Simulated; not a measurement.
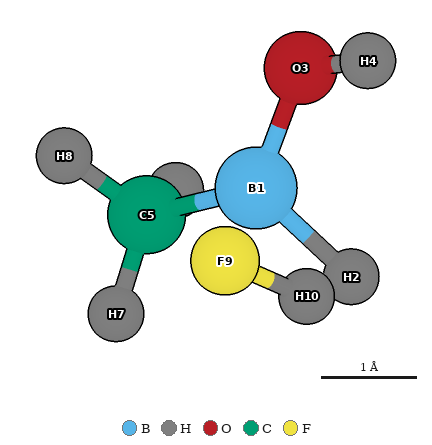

*The structure (ball-and-stick view, seen at a tilt; atoms are numbered from 1 in the order of the input).*

Bond lengths as drawn: B–C 1.56 Å, B–H 1.37 Å, B–O 1.36 Å, C–H 1.09 Å, F–H 1.16 Å and H–O 0.96 Å.

Frequency calculation, with input and output: CH6BFO

The run: frequency calculation of CH6BFO. Method and program: RKS PBE0/def2-mTZVP.

It belongs to a series of runs on one base structure; here: vibrations at the highest image of the band. Figures and captions count atoms from 1; the log counts them from 0 in places.

### The input
```yaml
crystal:
  periodic: [false, false, false]
  atoms:
    - { symbol: B, position_ang: [-0.042936, 0.055186, -0.100225] }
    - { symbol: H, position_ang: [-0.092561, -0.166809, 1.252525] }
    - { symbol: O, position_ang: [1.012742, -0.564271, -0.701411] }
    - { symbol: H, position_ang: [1.850805, -0.498791, -0.233905] }
    - { symbol: C, position_ang: [-1.463041, 0.046581, -0.744786] }
    - { symbol: H, position_ang: [-1.855098, -0.972722, -0.808891] }
    - { symbol: H, position_ang: [-2.185345, 0.649199, -0.191375] }
    - { symbol: H, position_ang: [-1.411409, 0.436532, -1.765751] }
    - { symbol: F, position_ang: [0.38131, 1.63963, 0.362598] }
    - { symbol: H, position_ang: [0.156033, 0.825764, 1.16102] }
basis:
  gaussian: { orbitals: def2-mTZVP }
hamiltonian:
  xc: pbe0
phonons: {}
```

Run on 2 threads of Arm Neoverse V2, 24 GiB of memory available, shared host.

Command:
```bash
dft run input.yaml --threads 2 --pin off --max-ram 3072MiB --backend cpu --events-out ev --progress --plain --runs-dir out
```

### What the program printed
```
Engine: dft, aarch64-unknown-linux-gnu
Functional definition: PBE0
  parameter a = 0.25
  parameter kappa = 0.804
  parameter beta = 0.06672455060314922
  exchange = (1 - a)*pbe_x(kappa = kappa, mu = beta*pi^2/3) + a*exact_x
  correlation = pbe_c(beta = beta)
1006 factors; integrals over basis functions are off by at most 7.2e-4 eV
mean field evaluation 1: about -6562.0500 eV, gradient 6.8e1 eV
mean field evaluation 2: about -6555.5051 eV, gradient 8.9e1 eV
mean field evaluation 4: about -6570.5547 eV, gradient 3.4e0 eV
mean field evaluation 8: about -6570.6268 eV, gradient 3.8e-1 eV
mean field evaluation 16: about -6570.6271 eV, gradient 8.0e-5 eV
mean field -6570.62706193 eV, -241.4660907949 hartree, gradient 8.0e-5 eV, S^2 0.000000; 0 other end points of the search recorded, 0 dependent functions left out
the calculation of the forces begins
reference -6570.62709172 eV, -241.4660918899 hartree; 17, 17 occupied and 82, 82 virtual orbitals, 1006 factors
these checks for a lower state are left out or cut short: stability, starts, cluster_reference, orbital_swaps, neighbouring_geometries, increment
1006 factors; integrals over basis functions are off by at most 7.2e-4 eV
mean field -6570.62689889 eV, -241.4660848035 hartree, gradient 1.9e-6 eV, S^2 0.000000; 0 other end points of the search recorded, 0 dependent functions left out
[... from here on the field's lines of each further geometry are left out, up to the last ...]
the calculation of the forces begins
reference -6570.62705546 eV, -241.4660905571 hartree; 17, 17 occupied and 82, 82 virtual orbitals, 1006 factors
these checks for a lower state are left out or cut short: stability, starts, cluster_reference, orbital_swaps, neighbouring_geometries, increment
1006 factors; integrals over basis functions are off by at most 7.2e-4 eV
mean field -6570.62702748 eV, -241.4660895290 hartree, gradient 1.2e-6 eV, S^2 0.000000; 0 other end points of the search recorded, 0 dependent functions left out
the calculation of the forces begins
reference -6570.62705728 eV, -241.4660906240 hartree; 17, 17 occupied and 82, 82 virtual orbitals, 1006 factors
WARN: phonons: modes at or below zero, which the zero-point energy, F, S and C_V leave out: 1, the lowest at -1187.79 cm⁻¹. A minimum has none, and a first-order saddle one
Total energy: -6570.62709172 eV, -241.4660918899 hartree
Atom 0 at    -0.042936     0.055186    -0.100225 Å, force    -0.000298    -0.000545    -0.000856 eV/Å
Atom 1 at    -0.092561    -0.166809     1.252525 Å, force    -0.000143    -0.000453     0.000357 eV/Å
Atom 2 at     1.012742    -0.564271    -0.701411 Å, force     0.000257    -0.000117    -0.000087 eV/Å
Atom 3 at     1.850805    -0.498791    -0.233905 Å, force    -0.000106     0.000112     0.000096 eV/Å
Atom 4 at    -1.463041     0.046581    -0.744786 Å, force     0.000187     0.000204     0.000206 eV/Å
Atom 5 at    -1.855098    -0.972722    -0.808891 Å, force    -0.000041    -0.000051    -0.000061 eV/Å
Atom 6 at    -2.185345     0.649199    -0.191375 Å, force    -0.000034     0.000010     0.000022 eV/Å
Atom 7 at    -1.411409     0.436532    -1.765751 Å, force    -0.000059    -0.000009    -0.000036 eV/Å
Atom 8 at     0.381310     1.639630     0.362598 Å, force    -0.000201    -0.000558     0.000760 eV/Å
Atom 9 at     0.156033     0.825764     1.161020 Å, force     0.000438     0.001407    -0.000401 eV/Å
Dipole moment:     0.076324    -0.149237     0.331401 e Å
Vibrations: -1187.79 125.59 258.89 341.37 407.80 436.92 661.48 775.16 874.05 910.88 1010.00 1110.52 1184.28 1273.00 1341.47 1433.03 1485.52 1487.09 1902.43 2061.25 3053.19 3117.39 3137.80 3897.32 cm⁻¹, zero-point energy 2.001504 eV
```

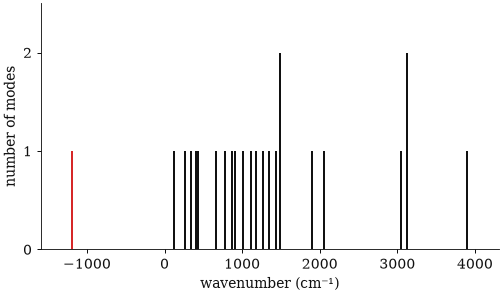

*Harmonic vibrational wavenumbers from the force constants; neighbouring modes closer than 23 cm⁻¹ are counted in one stick, and imaginary ones are drawn at negative wavenumbers.*

24 modes from 1188i to 3897 cm⁻¹, 1 imaginary beyond 8i (1188i cm⁻¹): a first-order saddle point, if the geometry is stationary.

### Results in brief

| quantity | value |
| --- | --- |
| outcome | converged |
| total energy | −6570.6271 eV |
| mean-field energy | −6570.6271 eV |
| largest force (length of the vector) | 0.002 eV/Å |
| wall time | 69 s (CPU time 2.2 min) |
| peak memory | 0.18 GiB |
